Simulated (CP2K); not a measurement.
# Formylacetonitrile: bond lengths and angles

Formylacetonitrile (C₃H₃NO), its geometry optimised with PBE in CP2K. Hydrogen atoms carry no label.

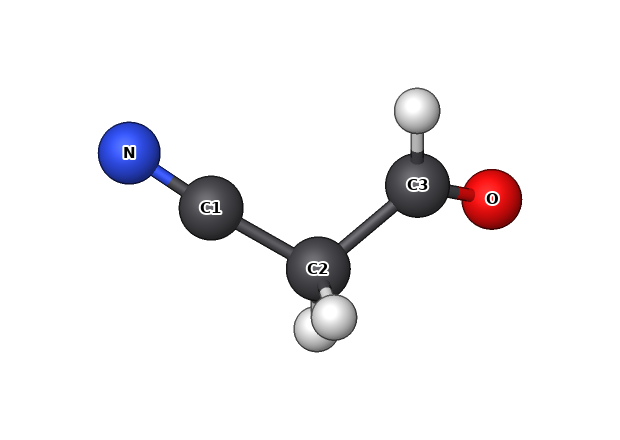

The atoms other than hydrogen don't lie in one plane. Among the bonds without hydrogen the shortest is an N–C bond with 1.164 Å, the longest a C–C bond with 1.537 Å.

| bond | length (Å) |
| --- | --- |
| N–C1 | 1.164 |
| C1–C2 | 1.455 |
| C2–C3 | 1.537 |
| C3–O | 1.212 |

```
   angle  degrees
 N–C1–C2    175.7
C1–C2–C3    110.7
 C2–C3–O    122.6
```

Measured cost: 2.6 min on 2 threads of Arm Neoverse V1, shared host (CP2K, relaxation, PBE, C3H3NO, 8 atoms, basis TZV2P-MOLOPT).
